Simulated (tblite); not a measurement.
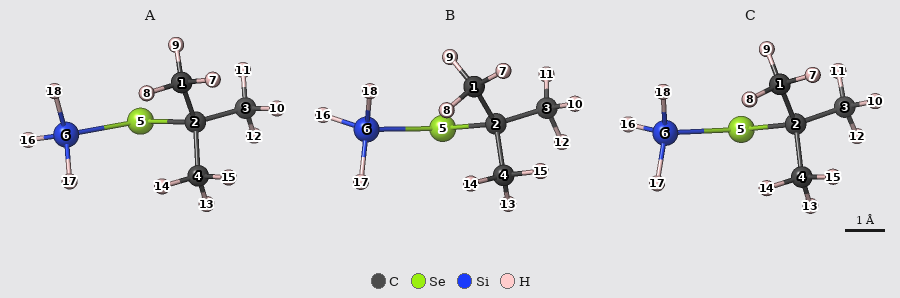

3 geometries from one relaxation of C$_{4}$H$_{12}$SeSi, in shuffled order. The picture is a ball-and-stick view, seen face on.

These are results of GFN2-xTB geometry optimisation, gas phase (tblite 0.8.0), not measurements. 

Put them in the order of the run, from the start to the converged end.

B, C, A. They are steps 0, 26, 97, at +0.652 eV, +0.036 eV relative to the last. Over 97 geometry steps the energy falls by 0.652 eV. The largest move after the best rigid fit is that of H9, 0.77 Å. By element the largest moves are H 0.77 Å, C 0.26 Å, Se 0.20 Å, Si 0.14 Å. Near-neighbour distances that change, for instance: C2–Se5 1.946 → 2.042 Å, C1–H8 1.126 → 1.089 Å, C2–C3 1.488 → 1.522 Å, C4–H15 1.123 → 1.090 Å. Bond angles that change, for instance: Se5–Si6–H16 112.6° → 103.4°, C3–C2–Se5 113.3° → 105.6°, C2–C1–H8 105.0° → 111.1°. Among other motions, groups turn about Se5–Si6 by about 25°. The run took 0.52 s on 1 thread of Arm Neoverse V2, with other jobs on the host.
